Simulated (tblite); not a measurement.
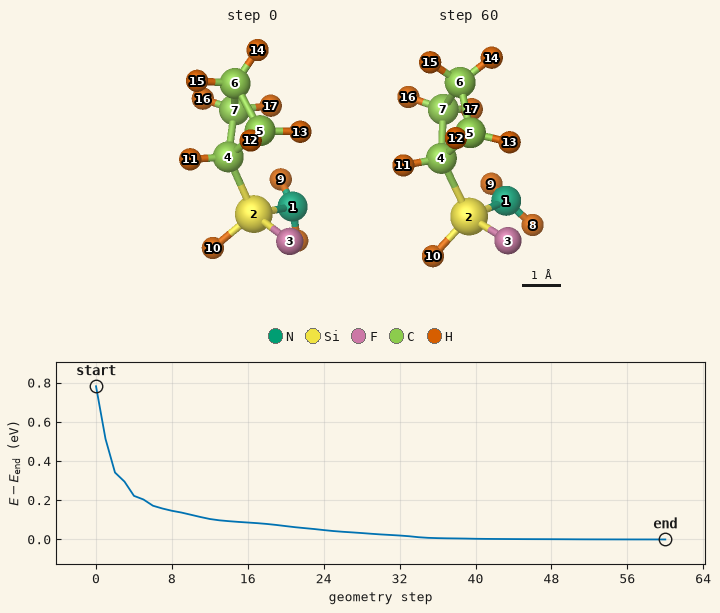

First and last geometry of a relaxation of C$_{4}$H$_{10}$FNSi, with the history of the run. A ball-and-stick model, seen from a free direction.

Theory: tblite 0.8.0, GFN2-xTB geometry optimisation, gas phase. 

**What do the curves and the structures tell?**

It converged. The largest move after the best rigid fit is that of H8, 0.71 Å. Largest moves by element: H 0.71 Å, C 0.26 Å, F 0.22 Å, N 0.17 Å, Si 0.09 Å. Among the contacts that change: Si2–F3 1.707 → 1.615 Å, N1–Si2 1.782 → 1.717 Å, Si2–C4 1.829 → 1.894 Å, N1–H8 1.041 → 1.007 Å. Bond angles that change, for instance: Si2–N1–H8 109.3° → 118.3°, N1–Si2–H10 109.8° → 117.8°, H12–C5–H13 115.9° → 108.8°. Among other motions, torsion angles change about N1–Si2 by about 25°. After 60 geometry steps the energy has fallen by 0.782 eV. Cost: 0.29 s on 1 thread of Intel(R) Xeon(R) 6975P-C, with other jobs on the host.
